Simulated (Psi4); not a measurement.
**Run report: CH2AlF2, single-point calculation**

System: CH2AlF2, multiplicity 2.
Method: MP2/def2-TZVP, UHF (Psi4 1.11).

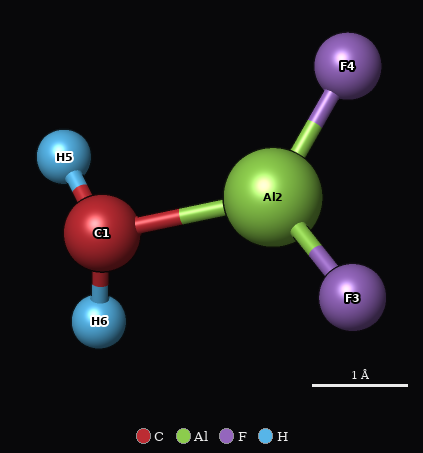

**Figure 1.** The input geometry (ball-and-stick view, seen at a tilt; atoms are numbered from 1 in the order of the input). Sticks mark near contacts. Bond lengths as drawn: Al–C 1.93 Å, Al–F 1.64 Å and C–H 1.09 Å.

### Input file (run.py)
```python
import psi4

psi4.set_memory(1600000000)
psi4.set_num_threads(1)
psi4.set_output_file('output.dat', False)

mol = psi4.geometry("""
0 2
C     -0.253600     0.825900    -0.238700
Al     0.293100    -0.956200     0.245500
F      1.513200    -1.219500     1.315500
F     -0.423400    -2.297600    -0.378600
H     -1.075800     0.816000    -0.956100
H     -0.573400     1.384500     0.645100
symmetry c1
""")

psi4.set_options({
    'reference': 'uhf',
    'num_frozen_docc': 8,
})

e_tot, wfn = psi4.energy('mp2/def2-TZVP', molecule=mol, return_wfn=True)
print('E =', round(e_tot, 9))
```

Hardware: 1 thread of Intel Xeon (Granite Rapids), 64 GiB of memory available, shared host.

Command:
```bash
python run.py
```

### Output
```
Psi4 1.11 release

    SCF Algorithm Type (re)set to DF.

   => Loading Basis Set <=

    Name: DEF2-TZVP
    Role: ORBITAL
    Keyword: BASIS

         ---------------------------------------------------------
                                   SCF
                              UHF Reference
                        1 Threads,   1525 MiB Core
         ---------------------------------------------------------

  ==> Geometry <==

    Molecular point group: c1
    Full point group: C1

    Geometry (in Angstrom), charge = 0, multiplicity = 2:

       Center              X                  Y                   Z               Mass
    ------------   -----------------  -----------------  -----------------  -----------------
         C           -0.556248874651     1.844844693254    -0.507653837172    12.000000000000
         AL          -0.009548874651     0.062744693254    -0.023453837172    26.981538530000
         F            1.210551125349    -0.200555306746     1.046546162828    18.998403162730
         F           -0.726048874651    -1.278655306746    -0.647553837172    18.998403162730
         H           -1.378448874651     1.834944693254    -1.225053837172     1.007825032230
         H           -0.876048874651     2.403444693254     0.376146162828     1.007825032230

  Running in c1 symmetry.

  Rotational constants: A =      0.22217  B =      0.19923  C =      0.10597 [cm^-1]
  Rotational constants: A =   6660.38504  B =   5972.68197  C =   3176.93654 [MHz]
  Nuclear repulsion =  147.259611097212684

  Charge       = 0
  Multiplicity = 2
  Electrons    = 39
  Nalpha       = 20
  Nbeta        = 19

  ==> Algorithm <==

  SCF Algorithm Type is DF.
  DIIS enabled.
  MOM disabled.
  Fractional occupation disabled.
  Guess Type is SAD.
  Energy threshold   = 1.00e-08
  Density threshold  = 1.00e-08
  Integral threshold = 1.00e-12

  ==> Primary Basis <==

  Basis Set: DEF2-TZVP
    Blend: DEF2-TZVP
    Number of shells: 54
    Number of basis functions: 142
    Number of Cartesian functions: 162
    Spherical Harmonics?: true
    Max angular momentum: 3

   => Loading Basis Set <=

    Name: (DEF2-TZVP AUX)
    Role: JKFIT
    Keyword: DF_BASIS_SCF

  ==> Integral Setup <==

  DFHelper Memory: AOs need 0.062 GiB; user supplied 1.118 GiB.
  SCF_SUBTYPE=INCORE selected. In-core MEM_DF algorithm will be used.
  Using in-core AOs.

  ==> MemDFJK: Density-Fitted J/K Matrices <==

    J tasked:                   Yes
    K tasked:                   Yes
    wK tasked:                   No
    Memory [MiB]:              1144
    Algorithm:                 Core
    Schwarz Cutoff:           1E-12
    Mask sparsity (%):       3.4715
    Fitting Condition:        1E-10

   => Auxiliary Basis Set <=

  Basis Set: (DEF2-TZVP AUX)
    Blend: DEF2-UNIVERSAL-JKFIT
    Number of shells: 125
    Number of basis functions: 393
    Number of Cartesian functions: 470
    Spherical Harmonics?: true
    Max angular momentum: 4

  Minimum eigenvalue in the overlap matrix is 2.4407138055E-03.
  Reciprocal condition number of the overlap matrix is 3.9495119372E-04.
    Using symmetric orthogonalization.

  ==> Pre-Iterations <==

  SCF Guess: Superposition of Atomic Densities via on-the-fly atomic UHF (no occupation information).

   -------------------------
    Irrep   Nso     Nmo
   -------------------------
     A        142     142
   -------------------------
    Total     142     142
   -------------------------

  ==> Iterations <==

                           Total Energy        Delta E     RMS |[F,P]|

   @DF-UHF iter SAD:  -478.51003908853920   -4.78510e+02   0.00000e+00
   @DF-UHF iter   1:  -479.93596705924153   -1.42593e+00   4.03904e-03 ADIIS/DIIS
   @DF-UHF iter   2:  -480.01660746188395   -8.06404e-02   2.68516e-03 ADIIS/DIIS
   @DF-UHF iter   3:  -480.05481857074756   -3.82111e-02   2.42859e-04 ADIIS/DIIS
   @DF-UHF iter   4:  -480.05587065575958   -1.05209e-03   9.62639e-05 DIIS
   @DF-UHF iter   5:  -480.05609816758044   -2.27512e-04   3.77226e-05 DIIS
   @DF-UHF iter   6:  -480.05614969188957   -5.15243e-05   1.76111e-05 DIIS
   @DF-UHF iter   7:  -480.05616415632898   -1.44644e-05   7.59925e-06 DIIS
   @DF-UHF iter   8:  -480.05616716807106   -3.01174e-06   2.70645e-06 DIIS
   @DF-UHF iter   9:  -480.05616756599528   -3.97924e-07   1.09106e-06 DIIS
   @DF-UHF iter  10:  -480.05616763148640   -6.54911e-08   5.00216e-07 DIIS
   @DF-UHF iter  11:  -480.05616764124039   -9.75399e-09   2.38876e-07 DIIS
   @DF-UHF iter  12:  -480.05616764469261   -3.45221e-09   1.28648e-07 DIIS
   @DF-UHF iter  13:  -480.05616764611170   -1.41910e-09   6.54127e-08 DIIS
   @DF-UHF iter  14:  -480.05616764648425   -3.72552e-10   2.44278e-08 DIIS
   @DF-UHF iter  15:  -480.05616764651995   -3.56977e-11   9.24530e-09 DIIS
  Energy and wave function converged.

  ==> Post-Iterations <==

   @Spin Contamination Metric:   1.089914849E-02
   @S^2 Expected:                7.500000000E-01
   @S^2 Observed:                7.608991485E-01
   @S   Expected:                5.000000000E-01
   @S   Observed:                5.000000000E-01

    Orbital Energies [Eh]
    ---------------------

    Alpha Occupied:

       1A    -58.504454     2A    -26.261990     3A    -26.257829
       4A    -11.256775     5A     -4.918656     6A     -3.236454
       7A     -3.234260     8A     -3.232527     9A     -1.551118
      10A     -1.541380    11A     -0.949967    12A     -0.700872
      13A     -0.664704    14A     -0.643737    15A     -0.637481
      16A     -0.623828    17A     -0.619091    18A     -0.581682
      19A     -0.497776    20A     -0.434804

    Alpha Virtual:

      21A      0.075774    22A      0.090833    23A      0.140705
      24A      0.160354    25A      0.203637    26A      0.213000
      27A      0.283894    28A      0.293448    29A      0.312480
      30A      0.329921    31A      0.356255    32A      0.363689
      33A      0.367224    34A      0.396596    35A      0.419883
      36A      0.454890    37A      0.474824    38A      0.561817
      39A      0.623629    40A      0.629862    41A      0.679286
      42A      0.765262    43A      0.780806    44A      0.822319
      45A      0.842440    46A      0.853221    47A      0.873579
      48A      0.917398    49A      0.931194    50A      0.941138
      51A      0.955228    52A      0.976036    53A      1.018143
      54A      1.020280    55A      1.039464    56A      1.051561
      57A      1.095119    58A      1.130273    59A      1.150367
      60A      1.197427    61A      1.227128    62A      1.295926
      63A      1.362214    64A      1.379582    65A      1.450019
      66A      1.471733    67A      1.640485    68A      1.821140
      69A      1.845593    70A      1.970696    71A      2.111513
      72A      2.189753    73A      2.231365    74A      2.264968
      75A      2.298276    76A      2.338968    77A      2.401477
      78A      2.429014    79A      2.453145    80A      2.463961
      81A      2.501077    82A      2.584485    83A      2.667705
      84A      2.697029    85A      2.739801    86A      2.747012
      87A      2.840462    88A      2.914434    89A      2.961629
      90A      2.985804    91A      3.022326    92A      3.162825
      93A      3.299442    94A      3.424891    95A      3.446720
      96A      3.509770    97A      3.528636    98A      3.581088
      99A      3.692638   100A      3.742570   101A      3.780343
     102A      3.808686   103A      3.828364   104A      3.865917
     105A      4.082767   106A      4.112751   107A      4.206395
     108A      4.465195   109A      4.496410   110A      4.555900
     111A      4.627835   112A      7.399182   113A      7.401666
     114A      7.407052   115A      7.407782   116A      7.410957
     117A      7.417456   118A      7.421467   119A      7.422860
     120A      7.427556   121A      7.428735   122A      7.430849
     123A      7.433161   124A      7.445022   125A      7.456931
     126A      8.409357   127A      8.919871   128A      8.956978
     129A      8.997190   130A      9.008880   131A      9.142380
     132A      9.172937   133A      9.184517   134A      9.276105
     135A      9.343734   136A      9.395741   137A      9.878566
     138A     10.382426   139A     10.495091   140A     22.990487
     141A     58.638665   142A     58.709941

    Beta Occupied:

       1A    -58.504404     2A    -26.261721     3A    -26.257897
       4A    -11.234163     5A     -4.918593     6A     -3.235635
       7A     -3.234091     8A     -3.232708     9A     -1.550637
      10A     -1.541300    11A     -0.868436    12A     -0.699948
      13A     -0.664345    14A     -0.642943    15A     -0.636525
      16A     -0.623153    17A     -0.618299    18A     -0.566975
      19A     -0.468746

    Beta Virtual:

      20A      0.031170    21A      0.083848    22A      0.120519
      23A      0.145174    24A      0.173706    25A      0.209830
      26A      0.221829    27A      0.287451    28A      0.306912
      29A      0.320083    30A      0.344999    31A      0.367783
      32A      0.374414    33A      0.394645    34A      0.426341
      35A      0.444263    36A      0.465206    37A      0.489749
      38A      0.563659    39A      0.638943    40A      0.648978
      41A      0.701229    42A      0.770708    43A      0.785146
      44A      0.834268    45A      0.845311    46A      0.861397
      47A      0.881615    48A      0.921973    49A      0.936748
      50A      0.942865    51A      0.965683    52A      0.989306
      53A      1.020559    54A      1.024000    55A      1.052007
      56A      1.064737    57A      1.105838    58A      1.143471
      59A      1.155280    60A      1.211578    61A      1.236900
      62A      1.321354    63A      1.362734    64A      1.396840
      65A      1.458019    66A      1.479005    67A      1.692813
      68A      1.841577    69A      1.882259    70A      1.986774
      71A      2.117186    72A      2.196500    73A      2.244535
      74A      2.272310    75A      2.300716    76A      2.339530
      77A      2.405752    78A      2.435074    79A      2.458128
      80A      2.466611    81A      2.507309    82A      2.590371
      83A      2.668202    84A      2.701653    85A      2.742017
      86A      2.750115    87A      2.845656    88A      2.915173
      89A      2.980451    90A      2.993529    91A      3.024207
      92A      3.191188    93A      3.333815    94A      3.461892
      95A      3.487863    96A      3.535388    97A      3.562948
      98A      3.593254    99A      3.724021   100A      3.743093
     101A      3.784393   102A      3.827516   103A      3.847894
     104A      3.871100   105A      4.083404   106A      4.118185
     107A      4.206694   108A      4.466057   109A      4.497564
     110A      4.565588   111A      4.640814   112A      7.399246
     113A      7.401760   114A      7.407134   115A      7.407867
     116A      7.411004   117A      7.417570   118A      7.421624
     119A      7.422968   120A      7.427587   121A      7.428812
     122A      7.430952   123A      7.433121   124A      7.445086
     125A      7.456966   126A      8.409716   127A      8.920108
     128A      8.957201   129A      8.997396   130A      9.009113
     131A      9.142580   132A      9.173100   133A      9.184609
     134A      9.276227   135A      9.343829   136A      9.395864
     137A      9.878970   138A     10.382668   139A     10.495206
     140A     23.007548   141A     58.638701   142A     58.710020

    Final Occupation by Irrep:
              A
    DOCC [    19 ]
    SOCC [     1 ]
    NA   [    20 ]
    NB   [    19 ]

  @DF-UHF Final Energy:  -480.05616764651995

   => Energetics <=

    Nuclear Repulsion Energy =            147.2596110972126837
    One-Electron Energy =                -962.5216512922152106
    Two-Electron Energy =                 335.2058725484826027
    Total Energy =                       -480.0561676465199525

  UHF NO Occupations:
  HONO-2 :   18  A 1.9989612
  HONO-1 :   19  A 1.9964539
  HONO-0 :   20  A 1.0000000
  LUNO+0 :   21  A 0.0035461
  LUNO+1 :   22  A 0.0010388
  LUNO+2 :   23  A 0.0008608
  LUNO+3 :   24  A 0.0000074

Computation Completed

Properties will be evaluated at   0.000000,   0.000000,   0.000000 [a0]

Properties computed using the SCF density matrix

 Multipole Moments:

 ------------------------------------------------------------------------------------
     Multipole            Electronic (a.u.)      Nuclear  (a.u.)        Total (a.u.)
 ------------------------------------------------------------------------------------

 L = 1.  Multiply by 2.5417464519 to convert [e a0] to [Debye]
 Dipole X            :          2.0814515           -2.5617243           -0.4802728
 Dipole Y            :         -4.6100961            5.3105897            0.7004936
 Dipole Z            :          1.0293711           -1.1504646           -0.1210935
 Magnitude           :                                                    0.8579142

 ------------------------------------------------------------------------------------

	total time  =          1 seconds =       0.02 minutes

  //>>>>>>>>>>>>>>>>>>>>>>>>>>>>>>>>>>>//
  //               DFMP2               //
  //<<<<<<<<<<<<<<<<<<<<<<<<<<<<<<<<<<<//

   => Loading Basis Set <=

    Name: (DEF2-TZVP AUX)
    Role: RIFIT
    Keyword: DF_BASIS_MP2

	 --------------------------------------------------------
	                          DF-MP2
	      2nd-Order Density-Fitted Moller-Plesset Theory
	              UMP2 Wavefunction,   1 Threads

	 --------------------------------------------------------

	 --------------------------------------------------------
	                 NBF =   142, NAUX =   371
	 --------------------------------------------------------
	   CLASS    FOCC     OCC    AOCC    AVIR     VIR    FVIR
	   ALPHA       8      20      12     122     122       0
	    BETA       8      19      11     123     123       0
	 --------------------------------------------------------

	-----------------------------------------------------------
	 ==================> DF-MP2 Energies <====================
	-----------------------------------------------------------
	 Reference Energy          =    -480.0561676465199525 [Eh]
	 Singles Energy            =      -0.0000000000000000 [Eh]
	 Same-Spin Energy          =      -0.1795385364354887 [Eh]
	 Opposite-Spin Energy      =      -0.5293894275460230 [Eh]
	 Correlation Energy        =      -0.7089279639815118 [Eh]
	 Total Energy              =    -480.7650956105014757 [Eh]
	-----------------------------------------------------------
	 ================> DF-SCS-MP2 Energies <==================
	-----------------------------------------------------------
	 SCS Same-Spin Scale       =       0.3333333333333333 [-]
	 SCS Opposite-Spin Scale   =       1.2000000000000000 [-]
	 SCS Same-Spin Energy      =      -0.0598461788118296 [Eh]
	 SCS Opposite-Spin Energy  =      -0.6352673130552277 [Eh]
	 SCS Correlation Energy    =      -0.6951134918670572 [Eh]
	 SCS Total Energy          =    -480.7512811383870144 [Eh]
	-----------------------------------------------------------

	total time  =          1 seconds =       0.02 minutes
```

### Standard output
```
E = -480.765095611
```

### Key numbers

- outcome: converged
- total energy: −480.765096 hartree
- SCF energy: −480.056168 hartree
- MP2 energy: −480.765096 hartree
- correlation energy: −0.708928 hartree
- basis functions: 142
- ⟨S²⟩: 0.761
- wall time: 2.9 s
- peak memory: 0.26 GiB
